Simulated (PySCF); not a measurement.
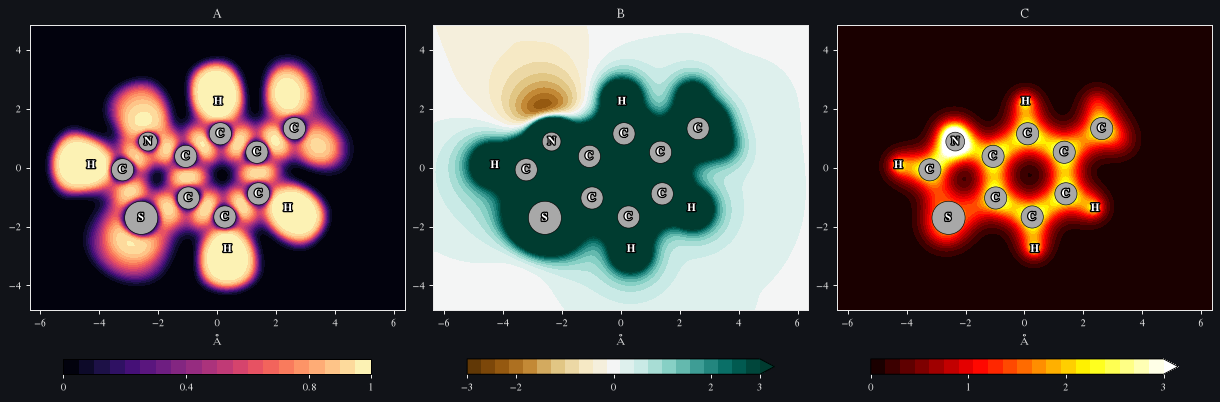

C9H9NS: 3 fields on the plane of atoms C8, N9 and C10, with unlabelled colour scales. Grey discs cover the atomic cores.

Geometry: PBE0-D3(BJ)/def2-SVP.

Computed with CAM-B3LYP/def2-SVPD, SCF density, gas phase in PySCF.

Which field does each panel show? The fields are: electron density, electron localisation function and electrostatic potential.

Answer. Panel A: electron localisation function. Panel B: electrostatic potential (strongly positive close to the atoms, with negative regions outside electron-rich atoms). Panel C: electron density. From the grid: C–N (1.29 Å): the density is about 2.7 e/Å³ at the midpoint; the ELF peaks at about 0.90 between the atoms; a covalent bond. C–C (1.39 Å): the density is about 2.1 e/Å³ at the midpoint; the ELF peaks at about 0.95 between the atoms, as expected for a covalent bond.

Time and hardware: the TDDFT CAM-B3LYP/def2-SVPD run behind this (20 atoms in its input) took 71 s of wall time on 2 threads of AMD EPYC 9R45, with a peak memory of 2 GiB. The host was shared with other jobs, which can slow a run.
